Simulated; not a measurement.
# What passes: BN in line between two Al chains

The transmission of BN in line between two Al chains, at zero bias (PBE). The grey steps count the channels that the perfect lead has open at each energy, the most that could pass. Both spins are treated alike.

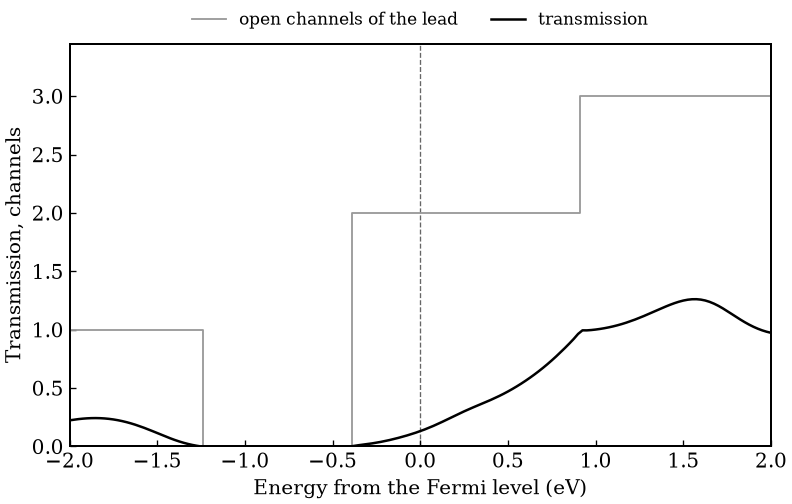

At the Fermi level the lead offers two channels for each spin, of which 0.132 gets through. That makes a conductance of 0.132 G₀ (G₀ = 2e²/h). The leads are straight, evenly spaced chains, which a free chain of such atoms needn't be. Between the leads the chain isn't straight: an atom stands 1.3 Å off the axis.

Unless a measurement is named, the values are calculated.

Run time: 48 s on 4 threads of Intel Xeon Platinum 8488C (Sapphire Rapids), shared host (SCF and transmission, PBE, Al14BN, 16 atoms, k-mesh 1×1×2, cutoff 420 eV).
